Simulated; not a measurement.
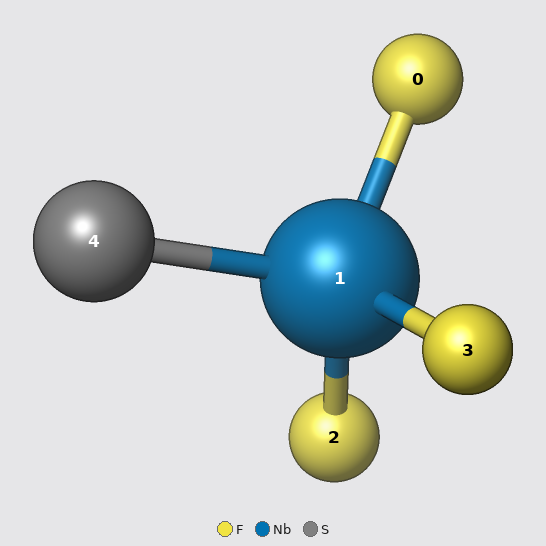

The structure as it stands in the input. Atoms are numbered from 0, in the order of the input.

The calculation was set up as follows.

```yaml
crystal:
  periodic: [false, false, false]
  atoms:
    - {symbol: F, position_ang: [-0.921895, -0.070086, 1.616596]}
    - {symbol: Nb, position_ang: [-0.006571, -0.089329, 0.011533]}
    - {symbol: F, position_ang: [1.587155, -1.009329, 0.178971]}
    - {symbol: F, position_ang: [-1.048107, -0.824354, -1.326132]}
    - {symbol: S, position_ang: [0.439417, 1.919398, -0.522469]}
basis:
  gaussian: {orbitals: def2-SVP}
hamiltonian: {xc: {name: PBE}}
md: {timestep: 0.5 fs, n_steps: 30, ensemble: nvt_langevin, temperature: 300, initial_velocities: maxwell_boltzmann, friction: 0.01, seed: 951}
```

It was started with:

```sh
dft run in.yaml --threads 4 --pin off --events-out ev --progress --plain --max-ram 10444MiB
```

What the program printed (its end):

```
mean field -20522.55123748 eV, -754.1898472925 hartree, gradient 2.4e-5 eV, S^2 0.000000; 0 other end points of the search recorded, 0 dependent functions left out
the calculation of the forces begins
reference -20522.55130758 eV, -754.1898498688 hartree; 28, 28 occupied and 63, 63 virtual orbitals, 926 factors
md step    29: t =    14.50 fs  T =   226.3 K  F+E_penalty+E_count = -20522.55123748 eV  E_kin = 0.146239 eV  (31 SCF iters)
these checks for a lower state are left out or cut short: starts, cluster_reference, orbital_swaps, neighbouring_geometries, increment
926 factors; their error is unknown
mean field -20522.55347312 eV, -754.1899294509 hartree, gradient 2.4e-5 eV, S^2 0.000000; 0 other end points of the search recorded, 0 dependent functions left out
the calculation of the forces begins
reference -20522.55354324 eV, -754.1899320275 hartree; 28, 28 occupied and 63, 63 virtual orbitals, 926 factors
926 factors; their error is unknown
mean field -20522.55347312 eV, -754.1899294509 hartree, gradient 2.4e-5 eV, S^2 0.000000; 1 other end points of the search recorded, 0 dependent functions left out
the calculation of the forces begins
reference -20522.55354324 eV, -754.1899320275 hartree; 28, 28 occupied and 63, 63 virtual orbitals, 926 factors
md step    30: t =    15.00 fs  T =   240.0 K  F+E_penalty+E_count = -20522.55347312 eV  E_kin = 0.155108 eV  (30 SCF iters)
Total energy: -20522.55354324 eV, -754.1899320275 hartree
Atom 0 at    -0.848912    -0.009399     1.665619 Å, force    -0.420261     0.026880     0.705885 eV/Å
Atom 1 at    -0.018688    -0.097415     0.025879 Å, force     0.470675    -0.483977    -0.535437 eV/Å
Atom 2 at     1.568784    -1.070946     0.129237 Å, force     0.032051     0.006921     0.045052 eV/Å
Atom 3 at    -1.076173    -0.815985    -1.323216 Å, force    -0.217040    -0.092559    -0.095816 eV/Å
Atom 4 at     0.477072     1.892920    -0.565121 Å, force     0.134575     0.542733    -0.119685 eV/Å
Dipole moment:    -0.097736    -0.214961     0.100548 e Å
```

The calculation finished and met its thresholds.

A run of the calculation behind this (5 atoms in its input) took 28 s of wall time on 4 threads of Arm Neoverse V1. The host was shared, and the program was a development build.
